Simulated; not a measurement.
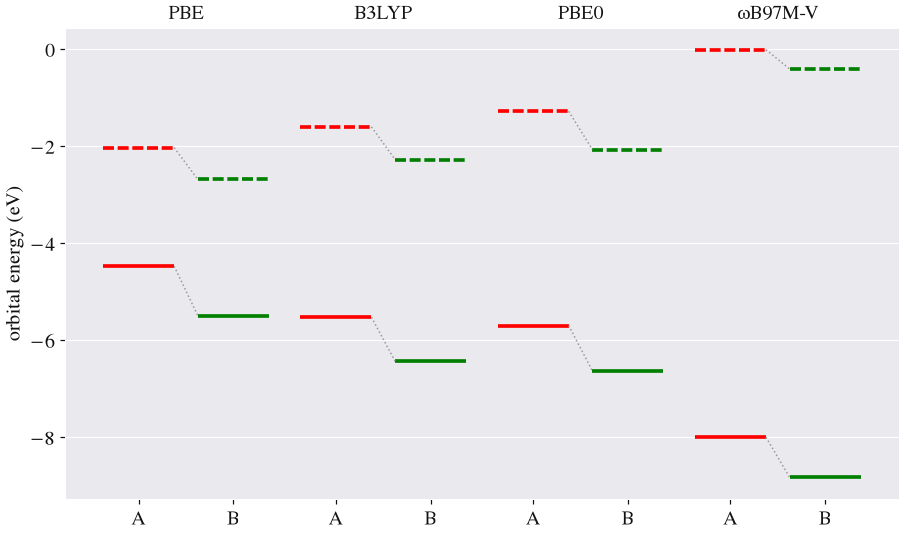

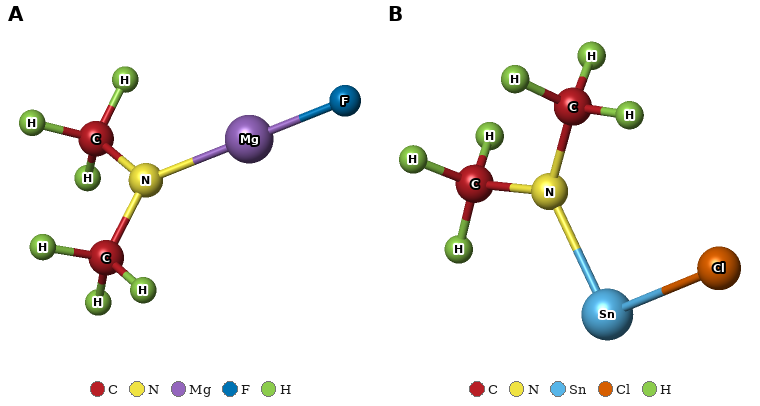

One change: A, C₂H₆FMgN (SMILES C[N](C)[Mg][F]), becomes B, C₂H₆ClNSn (SMILES C[N](C)[Sn][Cl]). MgF (bound through Mg) on N is replaced by SnCl (bound through Sn). HOMO (solid) and LUMO (dashed) computed in def2-TZVPP at PBE0-D4/def2-TZVP geometries, both minima by their frequencies, gas phase.

Q: What does the change do to HOMO and LUMO?

A: PBE: the HOMO falls by 1.02 eV, the LUMO falls by 0.66 eV, and the separation goes from 2.44 to 2.81 eV. B3LYP: the HOMO falls by 0.91 eV, the LUMO falls by 0.67 eV, and the separation goes from 3.92 to 4.16 eV. PBE0: the HOMO falls by 0.93 eV, the LUMO falls by 0.79 eV, and the separation goes from 4.42 to 4.56 eV. ωB97M-V: the HOMO falls by 0.83 eV, the LUMO falls by 0.40 eV, and the separation goes from 7.99 to 8.42 eV.

Q: Do the functionals agree on the effect?

A: They agree on the direction for both levels; the HOMO shift lies between −1.02 and −0.83 eV and the LUMO shift between −0.79 and −0.40 eV, while the separations themselves differ by up to 5.6 eV between functionals.

Note: core potentials past krypton; spin-orbit coupling is left out, and with Sn it can shift these values; one conformer of each flexible molecule.
